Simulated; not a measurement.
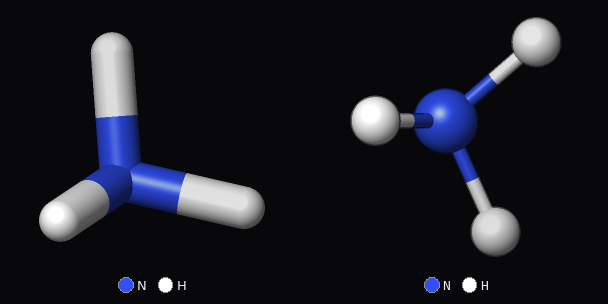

The same structure drawn twice, from different directions.

The geometry was computed by an optimisation with PBE0-D4/def2-TZVP.

What does the picture show?

The molecule is NH3. This geometry has C3v symmetry. Coordination: 1 N trigonal pyramidal.

More results for the same structure follow; atom numbers are the same in all pictures, views and colours differ.

### Electronic properties

Properties computed with RKS PBE0-D4/def2-TZVPP.

Computed properties:

- HOMO energy (Kohn–Sham orbital): −7.58 eV
- LUMO energy (Kohn–Sham orbital): 1.03 eV
- HOMO–LUMO gap: 8.62 eV

### Charges

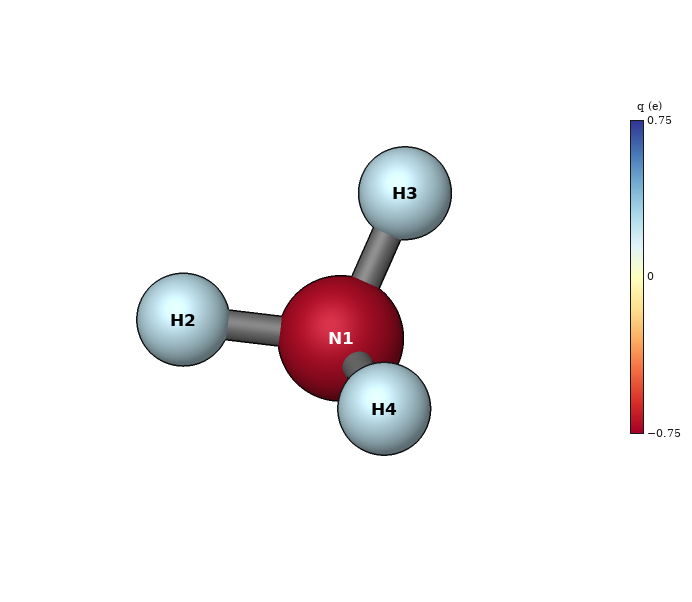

Atoms are coloured by their Mulliken charges. Level of theory: RKS PBE0-D4/def2-TZVP.

Give the Mulliken charges atom by atom.

```json
{"atom": "N1", "value (e)": "−0.70"}
{"atom": "H2", "value (e)": "0.23"}
{"atom": "H3", "value (e)": "0.23"}
{"atom": "H4", "value (e)": "0.23"}
```

### Thermal motion

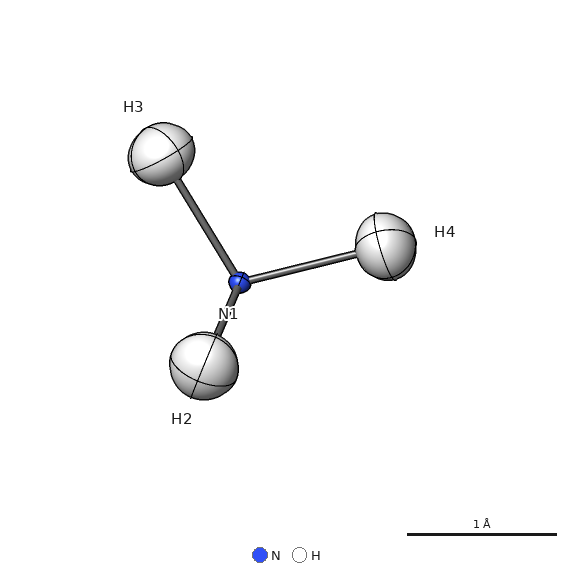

Displacement ellipsoids at the 50 % level, enlarged 2 times, from the internal vibrations of the free molecule (harmonic, no overall translation or rotation; no half-axis is drawn under 0.075 Å). Vibrations computed with RKS PBE0-D4/def2-TZVP. Temperature: 600 K.

> Which atom has the largest mean-square displacement?

H2, H3, H4, with U_eq = 0.0054 Å².

List U_eq and the three principal root-mean-square amplitudes for each kind of atom.

```tsv
atom	U_eq (Å²)	rms amplitudes (Å)
N1	0.00012	0.008, 0.008, 0.015
H2, H3, H4	0.0054	0.066, 0.076, 0.079
```

Mulliken values depend strongly on the basis set and can even reverse the polarity of a bond.

Wall-clock times with 4 atoms in the input: PBE0-D4/def2-TZVPP, 0.2 s; PBE0-D4/def2-TZVP relaxation, 0.8 s; PBE0-D4/def2-TZVP vibrational analysis, 1.6 s. They ran on 4 threads of Arm Neoverse V1. Launch command: `dft run in.yaml --threads 4 --pin off --events-out ev --progress --plain --max-ram 9574MiB`. The times give a sense of scale, and aren't a controlled comparison. The hosts were shared with other jobs. The program was a development build.
